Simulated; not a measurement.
# Geometry relaxation of GaH₂Cl₂

GaH₂Cl₂, multiplicity 2, computed with UKS PBE0-D4/def2-SVP.

The input holds or restrains some coordinates. It belongs to a series of runs on one base structure; here: pulled along the bonds that form and break, towards end A.

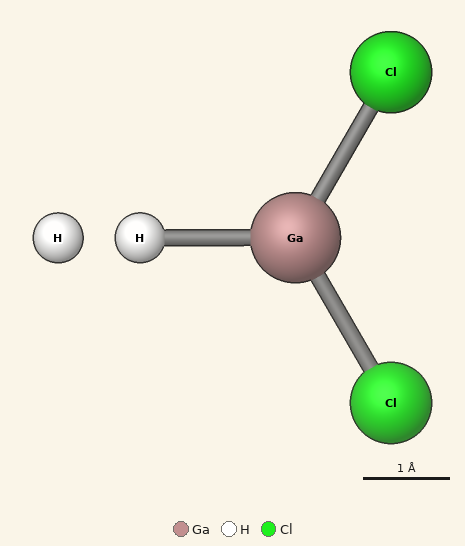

Fig. 1: The input geometry (ball-and-stick view, seen on its broad side). Sticks mark near contacts.

### Results in brief

| quantity | value |
| --- | --- |
| outcome | converged under the restraints of the input |
| total energy | −77426.5247 eV |
| mean-field energy | −77426.4245 eV |
| ⟨S²⟩ | 0.751 |
| largest force (length of the vector) at the end, held atoms and coordinates included | 0.150 eV/Å |
| hardware | 2 threads of Arm Neoverse V1, 24 GiB of memory available, shared host |
| wall time | 14 s (CPU time 28 s) |
| peak memory | 0.23 GiB |

### Input
```yaml
crystal:
  periodic: [false, false, false]
  atoms:
    - { symbol: Ga, position_ang: [0.0, 0.0, 0.0] }
    - { symbol: H, position_ang: [0.0, 0.0, 1.82] }
    - { symbol: Cl, position_ang: [1.9398, 0.0, -1.12] }
    - { symbol: Cl, position_ang: [-1.9398, 0.0, -1.12] }
    - { symbol: H, position_ang: [0.0, 0.0, 2.78] }
magnetization:
  spin_polarized: true
  initial_magnetization: 1
basis:
  gaussian: { orbitals: def2-SVP }
hamiltonian:
  xc: pbe0
  dispersion: d4
relax:
  f_tol: 0.15
  max_steps: 25
  restrain:
    - { distance: [1, 4], at: 1.86, k: 30.0 }
    - { distance: [0, 1], at: 1.57, k: 30.0 }
output:
  orbitals: {}
```

Launch command:
```bash
dft run input.yaml --threads 2 --pin off --max-ram 3072MiB --backend cpu --events-out ev --progress --plain --runs-dir out
```

### What the program printed
```
The last accepted step is kept in [file] (removed where the run ends without a failure and the disk answers)
Engine: dft, aarch64-unknown-linux-gnu
Functional definition: PBE0
  parameter a = 0.25
  parameter kappa = 0.804
  parameter beta = 0.06672455060314922
  exchange = (1 - a)*pbe_x(kappa = kappa, mu = beta*pi^2/3) + a*exact_x
  correlation = pbe_c(beta = beta)
780 factors; integrals over basis functions are off by at most 3.4e-4 eV
mean field evaluation 1: about -77425.6154 eV, gradient 1.7e1 eV
mean field evaluation 2: about -77424.3969 eV, gradient 2.5e1 eV
mean field evaluation 4: about -77426.8922 eV, gradient 4.3e-1 eV
mean field evaluation 8: about -77426.8944 eV, gradient 2.3e-2 eV
mean field evaluation 16: about -77426.8944 eV, gradient 2.2e-5 eV
mean field -77426.89437563 eV, -2845.3858864703 hartree, gradient 2.2e-5 eV, S^2 0.759586; 0 other end points of the search recorded, 0 dependent functions left out
the calculation of the forces begins
reference -77426.89440201 eV, -2845.3858874400 hartree; 34, 33 occupied and 44, 45 virtual orbitals, 780 factors
relax step   1: F+E_penalty+E_count = -77426.99448168 eV  Δ(F+E_penalty+E_count) = +0.000e0 eV  max|allowed force component| = 2.388e0 eV/Å  E_restraint = 13.08750000 eV  max|allowed force component, restraints' pulls added| = 3.211e1 eV/Å  Δτ_max = 0.0000 Å  (28 SCF iters, accepted)
  distance H 1 - H 4 = 0.9600 Å
  distance Ga 0 - H 1 = 1.8200 Å
these checks for a lower state are left out or cut short: starts, cluster_reference, orbital_swaps, neighbouring_geometries, increment
780 factors; integrals over basis functions are off by at most 1.8e-3 eV
mean field -77426.36805723 eV, -2845.3665446259 hartree, gradient 1.2e-5 eV, S^2 0.760572; 0 other end points of the search recorded, 0 dependent functions left out
the calculation of the forces begins
reference -77426.36808581 eV, -2845.3665456763 hartree; 34, 33 occupied and 44, 45 virtual orbitals, 780 factors
relax step   2: F+E_penalty+E_count = -77426.46811554 eV  Δ(F+E_penalty+E_count) = +5.264e-1 eV  max|allowed force component| = 1.038e0 eV/Å  E_restraint = 4.02577942 eV  max|allowed force component, restraints' pulls added| = 1.671e1 eV/Å  Δτ_max = 0.1950 Å  (37 SCF iters, accepted)
  distance H 1 - H 4 = 1.3456 Å
  distance Ga 0 - H 1 = 1.6315 Å
these checks for a lower state are left out or cut short: starts, cluster_reference, orbital_swaps, neighbouring_geometries, increment
780 factors; integrals over basis functions are off by at most 2.0e-3 eV
mean field evaluation 32: about -77426.3535 eV, gradient 2.5e-5 eV
mean field -77426.35352308 eV, -2845.3660105060 hartree, gradient 2.5e-5 eV, S^2 0.752145; 0 other end points of the search recorded, 0 dependent functions left out
the calculation of the forces begins
reference -77426.35355234 eV, -2845.3660115812 hartree; 34, 33 occupied and 44, 45 virtual orbitals, 780 factors
relax step   3: F+E_penalty+E_count = -77426.45354659 eV  Δ(F+E_penalty+E_count) = +1.457e-2 eV  max|allowed force component| = 1.065e0 eV/Å  E_restraint = 0.38509224 eV  max|allowed force component, restraints' pulls added| = 4.583e0 eV/Å  Δτ_max = 0.1996 Å  (32 SCF iters, accepted)
  distance H 1 - H 4 = 1.7089 Å
  distance Ga 0 - H 1 = 1.5166 Å
these checks for a lower state are left out or cut short: starts, cluster_reference, orbital_swaps, neighbouring_geometries, increment
780 factors; integrals over basis functions are off by at most 1.3e-3 eV
mean field -77426.42464407 eV, -2845.3686241540 hartree, gradient 1.3e-5 eV, S^2 0.751259; 0 other end points of the search recorded, 0 dependent functions left out
the calculation of the forces begins
reference -77426.42467385 eV, -2845.3686252484 hartree; 34, 33 occupied and 44, 45 virtual orbitals, 780 factors
relax step   4: F+E_penalty+E_count = -77426.52469904 eV  Δ(F+E_penalty+E_count) = -7.115e-2 eV  max|allowed force component| = 1.451e-1 eV/Å  E_restraint = 0.00118795 eV  max|allowed force component, restraints' pulls added| = 2.102e-1 eV/Å  Δτ_max = 0.1895 Å  (32 SCF iters, accepted)
  distance H 1 - H 4 = 1.8680 Å
  distance Ga 0 - H 1 = 1.5662 Å
these checks for a lower state are left out or cut short: starts, cluster_reference, orbital_swaps, neighbouring_geometries, increment
780 factors; integrals over basis functions are off by at most 1.4e-3 eV
mean field -77426.42446575 eV, -2845.3686176008 hartree, gradient 1.3e-5 eV, S^2 0.751292; 0 other end points of the search recorded, 0 dependent functions left out
the calculation of the forces begins
reference -77426.42449551 eV, -2845.3686186945 hartree; 34, 33 occupied and 44, 45 virtual orbitals, 780 factors
relax step   5: F+E_penalty+E_count = -77426.52466293 eV  Δ(F+E_penalty+E_count) = +3.612e-5 eV  max|allowed force component| = 1.498e-1 eV/Å  E_restraint = 0.00020366 eV  max|allowed force component, restraints' pulls added| = 1.308e-2 eV/Å  Δτ_max = 0.0078 Å  (28 SCF iters, accepted)
  distance H 1 - H 4 = 1.8613 Å
  distance Ga 0 - H 1 = 1.5666 Å
780 factors; integrals over basis functions are off by at most 1.4e-3 eV
mean field evaluation 64: about -77426.4245 eV, gradient 9.1e-5 eV
```

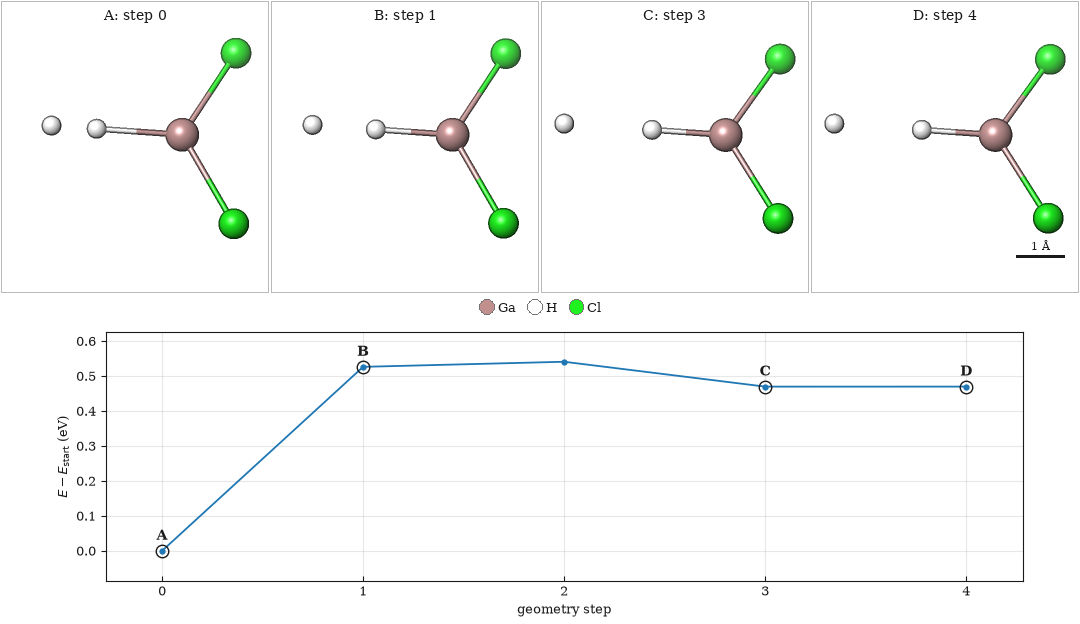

Fig. 2: Frames of the restrained relaxation (ball-and-stick view, seen at a tilt) above the curves, on which the letters mark them (the first geometry is step 0 here and step 1 in the log).

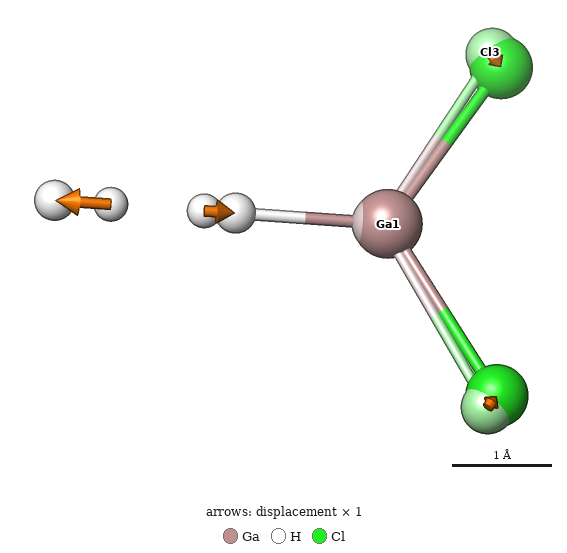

Fig. 3: Start (faint) and end (solid) with the displacements as orange arrows, at true length (ball-and-stick view, seen at a tilt). The two geometries are laid on each other by the best rigid fit. Over 4 geometry steps the energy rises by 0.470 eV. Largest force component: 2.4 eV/Å at the start, 0.15 eV/Å at the end. The largest move after the best rigid fit is that of H5, 0.58 Å. Largest moves by element: H 0.58 Å, Cl 0.16 Å, Ga 0.07 Å. Among the contacts that change: Ga1–H2 1.820 → 1.567 Å, Ga1–Cl3 2.240 → 2.137 Å. Among the angles that change: Cl3–Ga1–Cl4 120.0° → 115.3°, H2–Ga1–Cl3 120.0° → 122.3°. (Atoms are counted from 1 in the order of the input.)

```
mean field -77426.42446575 eV, -2845.3686176008 hartree, gradient 1.3e-5 eV, S^2 0.751292; 1 other end points of the search recorded, 0 dependent functions left out
the calculation of the forces begins
reference -77426.42449551 eV, -2845.3686186945 hartree; 34, 33 occupied and 44, 45 virtual orbitals, 780 factors
Total energy: -77426.52469269 eV, -2845.3723008728 hartree
Atom 0 at     0.000000     0.000000    -0.069418 Å, force     0.000000     0.000000     0.116471 eV/Å
Atom 1 at    -0.000000    -0.000000     1.497136 Å, force     0.000000    -0.000000    -0.149785 eV/Å
Atom 2 at     1.805698    -0.000000    -1.213079 Å, force    -0.000088    -0.000000    -0.002457 eV/Å
Atom 3 at    -1.805698    -0.000000    -1.213079 Å, force     0.000088    -0.000000    -0.002457 eV/Å
Atom 4 at    -0.000000     0.000000     3.358440 Å, force    -0.000000     0.000000     0.038227 eV/Å
Dipole moment:     0.000000     0.000000     0.352761 e Å
```

### Trajectory as extended XYZ (Å, eV, eV/Å), 5 frames, from step=1 to step=5
```
5
Properties=species:S:1:pos:R:3:forces:R:3 step=1 energy=-77426.99448
Ga    0.0000    0.0000    0.0000    0.0000   0.0000  -1.4772
H     0.0000    0.0000    1.8200    0.0000   0.0000   2.3879
Cl    1.9398    0.0000   -1.1200   -0.8060   0.0000   0.4134
Cl   -1.9398    0.0000   -1.1200    0.8060   0.0000   0.4134
H     0.0000    0.0000    2.7800    0.0000   0.0000  -1.7375
5
Properties=species:S:1:pos:R:3:forces:R:3 step=2 energy=-77426.46812
Ga    0.0000    0.0000   -0.0065    0.0000   0.0000  -0.9237
H     0.0000    0.0000    1.6250    0.0000   0.0000   0.5620
Cl    1.9283    0.0000   -1.1145   -1.0377   0.0000   0.4673
Cl   -1.9283    0.0000   -1.1145    1.0377   0.0000   0.4673
H     0.0000    0.0000    2.9706    0.0000   0.0000  -0.5729
5
Properties=species:S:1:pos:R:3:forces:R:3 step=3 energy=-77426.45355
Ga    0.0000    0.0000   -0.0554    0.0000   0.0000  -1.0648
H     0.0000    0.0000    1.4612    0.0000   0.0000   0.7900
Cl    1.9013    0.0000   -1.1080   -0.5955   0.0000   0.1119
Cl   -1.9013    0.0000   -1.1080    0.5955   0.0000   0.1119
H     0.0000    0.0000    3.1701    0.0000   0.0000   0.0510
5
Properties=species:S:1:pos:R:3:forces:R:3 step=4 energy=-77426.52470
Ga    0.0000    0.0000   -0.0746    0.0000   0.0000   0.1389
H     0.0000    0.0000    1.4916    0.0000   0.0000  -0.1451
Cl    1.8119    0.0000   -1.2083   -0.0121   0.0000  -0.0162
Cl   -1.8119    0.0000   -1.2083    0.0121   0.0000  -0.0162
H     0.0000    0.0000    3.3596    0.0000   0.0000   0.0387
5
Properties=species:S:1:pos:R:3:forces:R:3 step=5 energy=-77426.52466
Ga    0.0000    0.0000   -0.0694    0.0000   0.0000   0.1165
H     0.0000    0.0000    1.4971    0.0000   0.0000  -0.1498
Cl    1.8057    0.0000   -1.2131   -0.0001   0.0000  -0.0025
Cl   -1.8057    0.0000   -1.2131    0.0001   0.0000  -0.0025
H     0.0000    0.0000    3.3584    0.0000   0.0000   0.0382
```

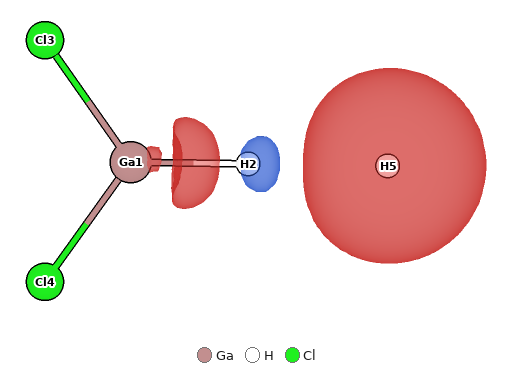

Fig. 4: Isosurfaces of the spin density at +0.015 (red) and −0.015 e/Å³ (blue), seen at a tilt. The unpaired spin (1 electron) lies mostly on H5 (about 0.9), in electrons by Hirshfeld's partition.

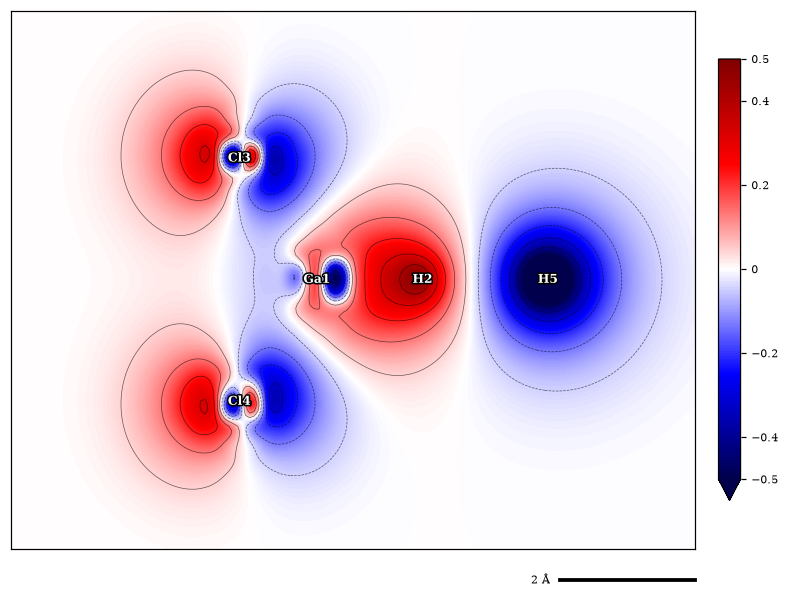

Fig. 5: The HOMO (α) on the molecular plane (values in Å⁻³ᐟ²; the overall sign is arbitrary). It lies mainly on H5 (45 %), Ga1 (15 %), Cl3 (15 %), Cl4 (15 %) and H2 (15 %); it is symmetric in the molecular plane (σ or in-plane lone-pair type). Its energy is −8.41 eV.

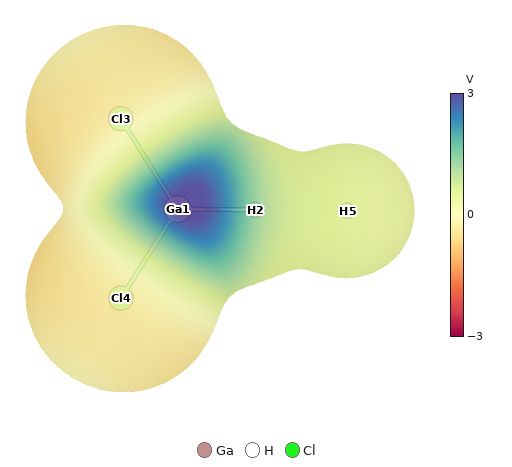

Fig. 6: The electrostatic potential painted on the density surface at 0.002 e/bohr³, seen face on; red is negative and blue positive.
